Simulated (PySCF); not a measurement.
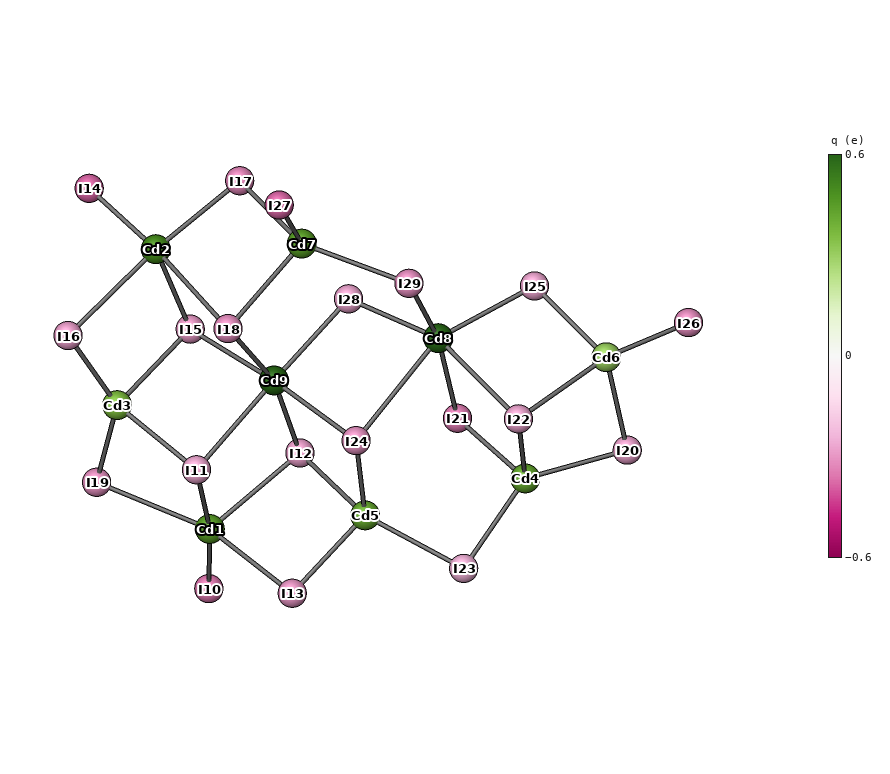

Atoms are coloured by their ESP-fitted charges. Charge −2, singlet. Computed geometry: GFN2-xTB optimisation. No frequency run is at hand to confirm it as a minimum. Properties computed with PBE/def2-SVP, gas phase, core potentials on Cd, I (PySCF 2.14.0).

Give the ESP-fitted charges atom by atom.

```csv
atom,value (e)
Cd1,0.45
Cd2,0.50
Cd3,0.36
Cd4,0.42
Cd5,0.42
Cd6,0.30
Cd7,0.45
Cd8,0.59
Cd9,0.59
I10,−0.35
I11,−0.27
I12,−0.28
I13,−0.30
I14,−0.38
I15,−0.29
I16,−0.29
I17,−0.33
I18,−0.31
I19,−0.31
I20,−0.27
I21,−0.34
I22,−0.27
I23,−0.25
I24,−0.30
I25,−0.27
I26,−0.32
I27,−0.38
I28,−0.27
I29,−0.31
```

The geometry is semi-empirical. Around Cd, I such bond lengths and angles can be off by a tenth of an ångström or more and by several degrees, and values that hang on the shape move with them.

Time and hardware: the TDDFT PBE/def2-SVP run behind this (29 atoms in its input) took 2.8 min on 4 threads of Intel Xeon Platinum 8259CL, with a peak memory of 3.1 GiB. The host was shared with other jobs, which can slow a run.
